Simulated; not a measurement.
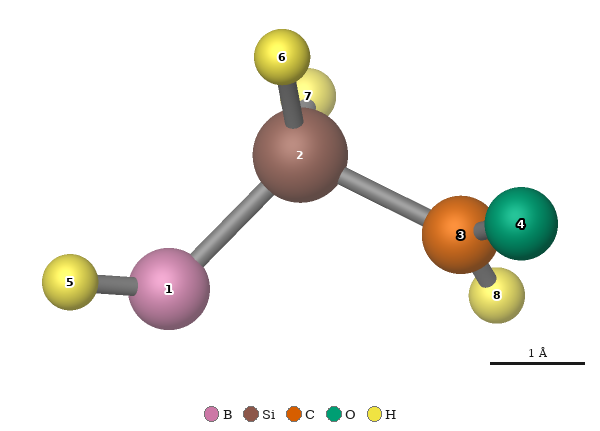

Figure 1. The input geometry (ball-and-stick view, seen on its broad side; atoms are numbered from 1 in the order of the input). Bond lengths as drawn: B–H 1.19 Å, B–Si 2.01 Å, C–H 1.12 Å, C–O 1.20 Å, C–Si 1.93 Å and H–Si 1.48 to 1.49 Å.

# Geometry relaxation, with input and output: CH$_{4}$BOSi

System: CH$_{4}$BOSi, multiplicity 2.
Method: B3LYP/def2-SVP, UKS.

Figures and captions count atoms from 1; the log counts them from 0 in places.

### Input file
```yaml
crystal:
  periodic: [false, false, false]
  atoms:
    - {symbol: B, position_ang: [-0.950100, 0.850000, -1.073100]}
    - {symbol: Si, position_ang: [0.610800, -0.206000, -0.386500]}
    - {symbol: C, position_ang: [0.330600, -0.553700, 1.494500]}
    - {symbol: O, position_ang: [1.022800, -0.098400, 2.365800]}
    - {symbol: H, position_ang: [-0.828800, 1.799400, -1.786900]}
    - {symbol: H, position_ang: [1.958100, 0.387600, -0.570700]}
    - {symbol: H, position_ang: [0.542000, -1.540900, -1.055900]}
    - {symbol: H, position_ang: [-0.539200, -1.202400, 1.762900]}
basis:
  gaussian: {orbitals: def2-SVP}
magnetization: {spin_polarized: true, initial_magnetization: 1}
hamiltonian: {xc: {name: B3LYP}}
relax: {}
```

Run on 1 thread of Arm Neoverse V1, 112 GiB of memory available, shared host.

Run as:
```bash
dft run molecule.yaml --threads 1 --pin off --max-ram 3480MiB --events-out events.jsonl --progress --plain --runs-dir runs
```

### Log
```
The last accepted step is kept in runs//last_step.txt (removed where the run ends without a failure and the disk answers)
Functional definition: B3LYP
  name "B3LYP"
  parameter a0 = 0.2
  parameter ax = 0.72
  parameter ac = 0.81
  exchange = (1 - a0 - ax)*slater_x + ax*b88_x + a0*exact_x
  correlation = (1 - ac)*vwn_rpa_c + ac*lyp_c
863 factors; integrals over basis functions are off by at most 2.9e-4 eV
mean field evaluation 1: about -11691.3359 eV, gradient 2.7e1 eV
mean field evaluation 2: about -11652.5587 eV, gradient 8.6e1 eV
mean field evaluation 4: about -11694.3490 eV, gradient 2.9e0 eV
mean field evaluation 8: about -11694.4283 eV, gradient 1.1e-1 eV
mean field evaluation 16: about -11694.4284 eV, gradient 2.1e-4 eV
mean field -11694.42842044 eV, -429.7623176827 hartree, gradient 5.6e-5 eV, S^2 0.752688; 2 other end points of the search recorded, 0 dependent functions left out
the calculation of the forces begins
reference -11694.42865457 eV, -429.7623262871 hartree; 19, 18 occupied and 61, 62 virtual orbitals, 863 factors
relax step   1: F+E_penalty+E_count = -11694.42842044 eV  Δ(F+E_penalty+E_count) = +0.000e0 eV  max|allowed force component| = 5.833e-1 eV/Å  Δτ_max = 0.0000 Å  (44 SCF iters, accepted)
these checks for a lower state are left out or cut short: starts, cluster_reference, orbital_swaps, neighbouring_geometries, increment
863 factors; integrals over basis functions are off by at most 3.0e-4 eV
mean field -11694.49337160 eV, -429.7647045941 hartree, gradient 2.7e-5 eV, S^2 0.752887; 0 other end points of the search recorded, 0 dependent functions left out
the calculation of the forces begins
reference -11694.49360865 eV, -429.7647133055 hartree; 19, 18 occupied and 61, 62 virtual orbitals, 863 factors
relax step   2: F+E_penalty+E_count = -11694.49337160 eV  Δ(F+E_penalty+E_count) = -6.495e-2 eV  max|allowed force component| = 3.192e-1 eV/Å  Δτ_max = 0.1458 Å  (38 SCF iters, accepted)
these checks for a lower state are left out or cut short: starts, cluster_reference, orbital_swaps, neighbouring_geometries, increment
863 factors; integrals over basis functions are off by at most 2.9e-4 eV
mean field evaluation 32: about -11694.3771 eV, gradient 3.6e0 eV
mean field -11694.49316425 eV, -429.7646969742 hartree, gradient 2.1e-5 eV, S^2 0.752868; 0 other end points of the search recorded, 0 dependent functions left out
the calculation of the forces begins
reference -11694.49339941 eV, -429.7647056159 hartree; 19, 18 occupied and 61, 62 virtual orbitals, 863 factors
relax step   3: F+E_penalty+E_count = -11694.49316425 eV  Δ(F+E_penalty+E_count) = +2.073e-4 eV  max|allowed force component| = 4.650e-1 eV/Å  Δτ_max = 0.0571 Å  (40 SCF iters, rejected (line search))
these checks for a lower state are left out or cut short: starts, cluster_reference, orbital_swaps, neighbouring_geometries, increment
863 factors; integrals over basis functions are off by at most 2.9e-4 eV
mean field -11694.50572123 eV, -429.7651584347 hartree, gradient 1.8e-5 eV, S^2 0.752901; 0 other end points of the search recorded, 0 dependent functions left out
the calculation of the forces begins
reference -11694.50595739 eV, -429.7651671132 hartree; 19, 18 occupied and 61, 62 virtual orbitals, 863 factors
relax step   4: F+E_penalty+E_count = -11694.50572123 eV  Δ(F+E_penalty+E_count) = -1.235e-2 eV  max|allowed force component| = 1.691e-1 eV/Å  Δτ_max = 0.0276 Å  (39 SCF iters, accepted)
these checks for a lower state are left out or cut short: starts, cluster_reference, orbital_swaps, neighbouring_geometries, increment
863 factors; integrals over basis functions are off by at most 2.8e-4 eV
mean field -11694.51496822 eV, -429.7654982552 hartree, gradient 2.5e-5 eV, S^2 0.753120; 0 other end points of the search recorded, 0 dependent functions left out
the calculation of the forces begins
reference -11694.51520371 eV, -429.7655069091 hartree; 19, 18 occupied and 61, 62 virtual orbitals, 863 factors
relax step   5: F+E_penalty+E_count = -11694.51496822 eV  Δ(F+E_penalty+E_count) = -9.247e-3 eV  max|allowed force component| = 1.596e-1 eV/Å  Δτ_max = 0.1000 Å  (40 SCF iters, accepted)
these checks for a lower state are left out or cut short: starts, cluster_reference, orbital_swaps, neighbouring_geometries, increment
863 factors; integrals over basis functions are off by at most 2.8e-4 eV
mean field -11694.52015860 eV, -429.7656889981 hartree, gradient 2.7e-5 eV, S^2 0.753047; 0 other end points of the search recorded, 0 dependent functions left out
the calculation of the forces begins
reference -11694.52039382 eV, -429.7656976422 hartree; 19, 18 occupied and 61, 62 virtual orbitals, 863 factors
relax step   6: F+E_penalty+E_count = -11694.52015860 eV  Δ(F+E_penalty+E_count) = -5.190e-3 eV  max|allowed force component| = 7.131e-2 eV/Å  Δτ_max = 0.0328 Å  (39 SCF iters, accepted)
these checks for a lower state are left out or cut short: starts, cluster_reference, orbital_swaps, neighbouring_geometries, increment
863 factors; integrals over basis functions are off by at most 2.8e-4 eV
mean field evaluation 64: about -11694.5213 eV, gradient 3.5e-4 eV
mean field -11694.52131732 eV, -429.7657315803 hartree, gradient 2.5e-5 eV, S^2 0.753064; 0 other end points of the search recorded, 0 dependent functions left out
the calculation of the forces begins
reference -11694.52155294 eV, -429.7657402392 hartree; 19, 18 occupied and 61, 62 virtual orbitals, 863 factors
relax step   7: F+E_penalty+E_count = -11694.52131732 eV  Δ(F+E_penalty+E_count) = -1.159e-3 eV  max|allowed force component| = 5.244e-2 eV/Å  Δτ_max = 0.0469 Å  (41 SCF iters, accepted)
these checks for a lower state are left out or cut short: starts, cluster_reference, orbital_swaps, neighbouring_geometries, increment
863 factors; integrals over basis functions are off by at most 2.8e-4 eV
mean field -11694.52179542 eV, -429.7657491500 hartree, gradient 1.4e-5 eV, S^2 0.753048; 0 other end points of the search recorded, 0 dependent functions left out
the calculation of the forces begins
reference -11694.52203093 eV, -429.7657578048 hartree; 19, 18 occupied and 61, 62 virtual orbitals, 863 factors
relax step   8: F+E_penalty+E_count = -11694.52179542 eV  Δ(F+E_penalty+E_count) = -4.781e-4 eV  max|allowed force component| = 2.348e-2 eV/Å  Δτ_max = 0.0105 Å  (36 SCF iters, accepted)
these checks for a lower state are left out or cut short: starts, cluster_reference, orbital_swaps, neighbouring_geometries, increment
863 factors; integrals over basis functions are off by at most 2.8e-4 eV
mean field -11694.52194049 eV, -429.7657544813 hartree, gradient 1.0e-5 eV, S^2 0.753029; 0 other end points of the search recorded, 0 dependent functions left out
the calculation of the forces begins
reference -11694.52217582 eV, -429.7657631295 hartree; 19, 18 occupied and 61, 62 virtual orbitals, 863 factors
relax step   9: F+E_penalty+E_count = -11694.52194049 eV  Δ(F+E_penalty+E_count) = -1.451e-4 eV  max|allowed force component| = 2.493e-2 eV/Å  Δτ_max = 0.0144 Å  (37 SCF iters, accepted)
these checks for a lower state are left out or cut short: starts, cluster_reference, orbital_swaps, neighbouring_geometries, increment
863 factors; integrals over basis functions are off by at most 2.8e-4 eV
mean field -11694.52156899 eV, -429.7657408290 hartree, gradient 1.3e-5 eV, S^2 0.753045; 0 other end points of the search recorded, 0 dependent functions left out
the calculation of the forces begins
reference -11694.52180445 eV, -429.7657494821 hartree; 19, 18 occupied and 61, 62 virtual orbitals, 863 factors
relax step  10: F+E_penalty+E_count = -11694.52156899 eV  Δ(F+E_penalty+E_count) = +3.715e-4 eV  max|allowed force component| = 7.777e-2 eV/Å  Δτ_max = 0.0069 Å  (35 SCF iters, rejected (line search))
these checks for a lower state are left out or cut short: starts, cluster_reference, orbital_swaps, neighbouring_geometries, increment
863 factors; integrals over basis functions are off by at most 2.8e-4 eV
mean field evaluation 96: about -11694.5220 eV, gradient 9.6e-6 eV
mean field -11694.52199461 eV, -429.7657564703 hartree, gradient 9.6e-6 eV, S^2 0.753031; 0 other end points of the search recorded, 0 dependent functions left out
the calculation of the forces begins
reference -11694.52222996 eV, -429.7657651190 hartree; 19, 18 occupied and 61, 62 virtual orbitals, 863 factors
relax step  11: F+E_penalty+E_count = -11694.52199461 eV  Δ(F+E_penalty+E_count) = -5.412e-5 eV  max|allowed force component| = 9.711e-3 eV/Å  Δτ_max = 0.0034 Å  (32 SCF iters, accepted)
863 factors; integrals over basis functions are off by at most 2.8e-4 eV
mean field evaluation 128: about -11694.4698 eV, gradient 8.8e-1 eV
```

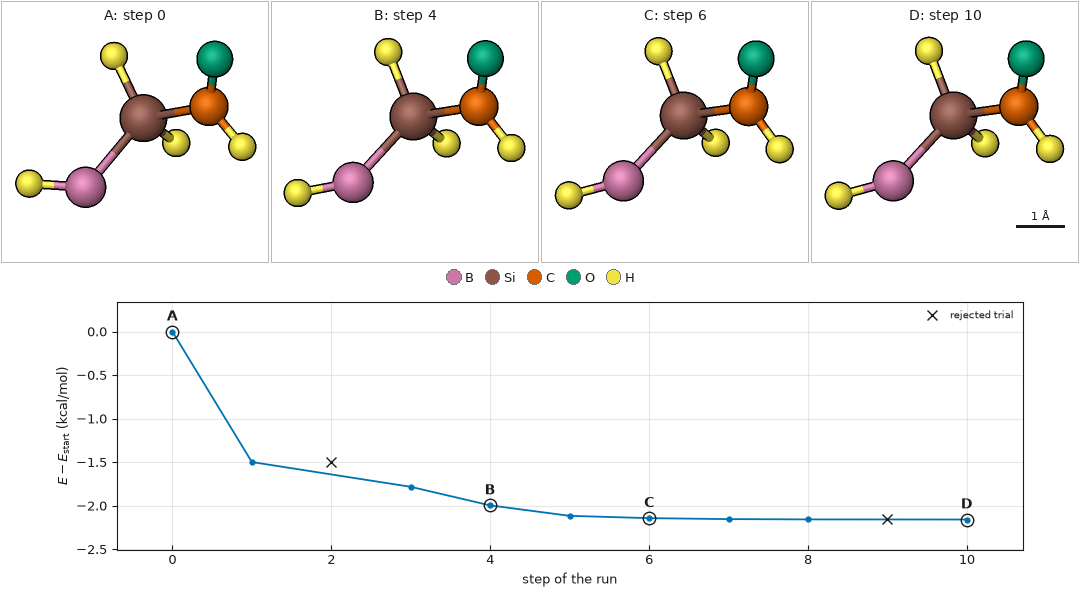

Figure 2. Frames of the relaxation (ball-and-stick view, seen at a tilt) above the curves, on which the letters mark them (the first geometry is step 0 here and step 1 in the log).

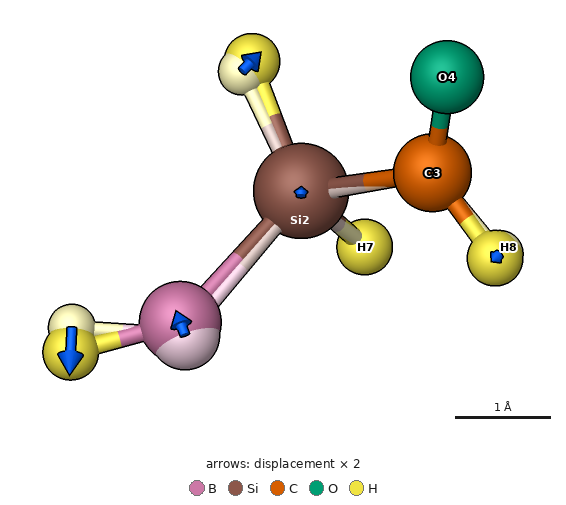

Figure 3. Start (faint) and end (solid) with the displacements as blue arrows, magnified 2 times (ball-and-stick view, seen at a tilt). The two geometries are laid on each other by the best rigid fit. The largest move after the best rigid fit is that of H5, 0.27 Å. By element the largest moves are H 0.27 Å, B 0.15 Å, Si 0.06 Å, O 0.03 Å, C 0.02 Å. Among the contacts that change: B1–Si2 2.006 → 1.975 Å, Si2–C3 1.933 → 1.953 Å, C3–H8 1.118 → 1.129 Å, Si2–H6 1.484 → 1.495 Å. Among the angles that change: Si2–B1–H5 123.0° → 145.7°. Over 10 geometry steps the energy falls by 2.16 kcal/mol. Largest force component: 0.58 eV/Å at the start, 0.0097 eV/Å at the end. The line search rejected the trial steps at points 2, 9 (counted from 0) and went back. (Atoms are counted from 1 in the order of the input.)

```
mean field -11694.52199461 eV, -429.7657564703 hartree, gradient 9.6e-6 eV, S^2 0.753031; 3 other end points of the search recorded, 0 dependent functions left out
the calculation of the forces begins
reference -11694.52222996 eV, -429.7657651190 hartree; 19, 18 occupied and 61, 62 virtual orbitals, 863 factors
Total energy: -11694.52222996 eV, -429.7657651190 hartree
Atom 0 at    -0.804658     0.889589    -1.097933 Å, force    -0.002240     0.000832     0.001135 eV/Å
Atom 1 at     0.673641    -0.212027    -0.388372 Å, force     0.001048    -0.002724     0.008683 eV/Å
Atom 2 at     0.326143    -0.542336     1.504526 Å, force    -0.000452     0.000564    -0.009711 eV/Å
Atom 3 at     1.027995    -0.117887     2.388510 Å, force     0.002630    -0.000082     0.003063 eV/Å
Atom 4 at    -1.101482     1.813567    -1.801635 Å, force    -0.000011     0.000768    -0.003270 eV/Å
Atom 5 at     2.075061     0.291356    -0.517187 Å, force     0.000059     0.001462     0.000733 eV/Å
Atom 6 at     0.541109    -1.533263    -1.083983 Å, force    -0.000834    -0.000919    -0.001953 eV/Å
Atom 7 at    -0.591607    -1.153399     1.746175 Å, force    -0.000199     0.000099     0.001319 eV/Å
Dipole moment:    -0.185054    -0.056320    -0.372560 e Å
```

### Trajectory as extended XYZ (Å, eV, eV/Å), 11 frames, from step=1 to step=11
```
8
Properties=species:S:1:pos:R:3:forces:R:3 step=1 energy=-11694.42842
B    -0.9501    0.8500   -1.0731    0.5833  -0.0918   0.0362
Si    0.6108   -0.2060   -0.3865   -0.3757  -0.2171   0.0132
C     0.3306   -0.5537    1.4945   -0.0019  -0.0170  -0.0744
O     1.0228   -0.0984    2.3658    0.3152   0.2082   0.3315
H    -0.8288    1.7994   -1.7869   -0.3927   0.2946  -0.2019
H     1.9581    0.3876   -0.5707    0.1347   0.1006  -0.0403
H     0.5420   -1.5409   -1.0559    0.0289  -0.0639  -0.0641
H    -0.5392   -1.2024    1.7629   -0.2918  -0.2135  -0.0001
8
Properties=species:S:1:pos:R:3:forces:R:3 step=2 energy=-11694.49337
B    -0.8763    0.8892   -1.1151    0.1856   0.1629  -0.0993
Si    0.6160   -0.2318   -0.3726   -0.0951   0.1698  -0.2461
C     0.3391   -0.5690    1.5201   -0.0748   0.1095   0.1525
O     1.0359   -0.1102    2.3923    0.0313  -0.0207  -0.0759
H    -0.9466    1.8635   -1.8440   -0.0660  -0.3192   0.2180
H     1.9673    0.3689   -0.5593    0.1080  -0.0358   0.0496
H     0.5567   -1.5633   -1.0577   -0.0355   0.0162  -0.0058
H    -0.5459   -1.2118    1.7865   -0.0535  -0.0827   0.0068
8
Properties=species:S:1:pos:R:3:forces:R:3 step=3 energy=-11694.49316 accepted=F
B    -0.8553    0.8988   -1.1118    0.1308   0.1328  -0.1769
Si    0.6310   -0.2187   -0.3756   -0.1773   0.3150  -0.1375
C     0.3112   -0.5304    1.5203    0.4650  -0.4565   0.2324
O     1.0533   -0.1377    2.3913   -0.2735   0.1003  -0.2089
H    -0.9995    1.8470   -1.8578   -0.0214  -0.2501   0.2098
H     2.0062    0.3450   -0.5373    0.0167  -0.0488   0.0470
H     0.5464   -1.5502   -1.0588   -0.0278   0.0058   0.0470
H    -0.5471   -1.2182    1.7796   -0.1124   0.2016  -0.0130
8
Properties=species:S:1:pos:R:3:forces:R:3 step=4 energy=-11694.50572
B    -0.8637    0.8897   -1.1121    0.1389   0.0715  -0.0545
Si    0.6246   -0.2252   -0.3782   -0.0775   0.1409  -0.1390
C     0.3304   -0.5581    1.5169    0.0456  -0.0082   0.1323
O     1.0374   -0.1128    2.3883   -0.0349   0.0009  -0.0833
H    -0.9710    1.8522   -1.8377   -0.0641  -0.1691   0.1177
H     1.9888    0.3564   -0.5487    0.0630  -0.0410   0.0393
H     0.5505   -1.5572   -1.0606   -0.0234   0.0113  -0.0038
H    -0.5508   -1.2094    1.7822   -0.0474  -0.0065  -0.0087
8
Properties=species:S:1:pos:R:3:forces:R:3 step=5 energy=-11694.51497
B    -0.8205    0.8632   -1.1426   -0.0865   0.1596   0.0513
Si    0.6505   -0.2097   -0.3908    0.1362  -0.0714  -0.0248
C     0.3281   -0.5454    1.5032   -0.0622   0.0777   0.0908
O     1.0309   -0.1052    2.3793   -0.0312  -0.0405  -0.0541
H    -1.0546    1.8516   -1.7829   -0.0241  -0.0545  -0.0231
H     2.0460    0.3123   -0.5184    0.0023  -0.0229  -0.0064
H     0.5337   -1.5469   -1.0516    0.0493  -0.0450  -0.0454
H    -0.5679   -1.1842    1.7539    0.0162  -0.0030   0.0117
8
Properties=species:S:1:pos:R:3:forces:R:3 step=6 energy=-11694.52016
B    -0.8222    0.8820   -1.1158   -0.0108   0.0650  -0.0133
Si    0.6554   -0.2124   -0.3922    0.0713  -0.0336   0.0251
C     0.3246   -0.5443    1.5039    0.0193   0.0296   0.0550
O     1.0286   -0.1051    2.3800   -0.0527  -0.0306  -0.0497
H    -1.0657    1.8402   -1.7980   -0.0161  -0.0433   0.0161
H     2.0544    0.3022   -0.5192   -0.0204  -0.0048  -0.0030
H     0.5450   -1.5464   -1.0647   -0.0047  -0.0033  -0.0281
H    -0.5737   -1.1805    1.7562    0.0140   0.0209  -0.0022
8
Properties=species:S:1:pos:R:3:forces:R:3 step=7 energy=-11694.52132
B    -0.8017    0.8832   -1.1036   -0.0127  -0.0524   0.0443
Si    0.6741   -0.2208   -0.3921   -0.0010   0.0381  -0.0236
C     0.3221   -0.5382    1.5027   -0.0072  -0.0435  -0.0147
O     1.0280   -0.1190    2.3856    0.0046   0.0153   0.0088
H    -1.1013    1.8226   -1.7817   -0.0053   0.0371  -0.0385
H     2.0691    0.2979   -0.5251    0.0194  -0.0168   0.0171
H     0.5561   -1.5468   -1.0812   -0.0067   0.0072   0.0084
H    -0.6000   -1.1433    1.7454    0.0089   0.0151  -0.0020
8
Properties=species:S:1:pos:R:3:forces:R:3 step=8 energy=-11694.52180
B    -0.8057    0.8840   -1.1002   -0.0149   0.0205  -0.0192
Si    0.6741   -0.2174   -0.3933    0.0141   0.0068   0.0179
C     0.3232   -0.5391    1.5014   -0.0035  -0.0176  -0.0062
O     1.0266   -0.1142    2.3839   -0.0058   0.0007  -0.0008
H    -1.1023    1.8225   -1.7867    0.0088  -0.0235   0.0125
H     2.0743    0.2915   -0.5186   -0.0053  -0.0041  -0.0003
H     0.5519   -1.5434   -1.0813   -0.0069   0.0048  -0.0022
H    -0.5960   -1.1483    1.7448    0.0136   0.0124  -0.0016
8
Properties=species:S:1:pos:R:3:forces:R:3 step=9 energy=-11694.52194
B    -0.8046    0.8898   -1.0967   -0.0013  -0.0093  -0.0006
Si    0.6741   -0.2125   -0.3898    0.0032  -0.0044   0.0249
C     0.3252   -0.5411    1.5038    0.0109  -0.0039  -0.0088
O     1.0264   -0.1164    2.3883   -0.0051  -0.0012  -0.0044
H    -1.1024    1.8142   -1.7984   -0.0031   0.0114  -0.0085
H     2.0758    0.2895   -0.5188    0.0018   0.0062   0.0011
H     0.5437   -1.5348   -1.0831   -0.0072  -0.0033  -0.0049
H    -0.5922   -1.1531    1.7448    0.0008   0.0044   0.0011
8
Properties=species:S:1:pos:R:3:forces:R:3 step=10 energy=-11694.52157 accepted=F
B    -0.8039    0.8886   -1.0984   -0.0077  -0.0053   0.0176
Si    0.6735   -0.2133   -0.3885    0.0207  -0.0327  -0.0011
C     0.3284   -0.5473    1.5039   -0.0632   0.0778  -0.0243
O     1.0267   -0.1155    2.3868    0.0344  -0.0199   0.0259
H    -1.1016    1.8146   -1.7983   -0.0008   0.0056  -0.0119
H     2.0739    0.2923   -0.5179    0.0032   0.0016   0.0033
H     0.5439   -1.5346   -1.0848   -0.0030   0.0035  -0.0090
H    -0.5948   -1.1493    1.7473    0.0164  -0.0306  -0.0004
8
Properties=species:S:1:pos:R:3:forces:R:3 step=11 energy=-11694.52199
B    -0.8047    0.8896   -1.0979   -0.0022   0.0008   0.0011
Si    0.6736   -0.2120   -0.3884    0.0010  -0.0027   0.0087
C     0.3261   -0.5423    1.5045   -0.0005   0.0006  -0.0097
O     1.0280   -0.1179    2.3885    0.0026  -0.0001   0.0031
H    -1.1015    1.8136   -1.8016    0.0000   0.0008  -0.0033
H     2.0751    0.2914   -0.5172    0.0001   0.0015   0.0007
H     0.5411   -1.5333   -1.0840   -0.0008  -0.0009  -0.0020
H    -0.5916   -1.1534    1.7462   -0.0002   0.0001   0.0013
```

### Key numbers

- outcome: converged
- total energy: −429.765765 hartree
- basis functions: 80
- largest force: 0.010 eV/Å
- ⟨S²⟩: 0.753
- SCF solution under orbital rotations: stable
- dipole moment: 2.02 D
- wall time: 70 s
- peak memory: 0.2 GiB
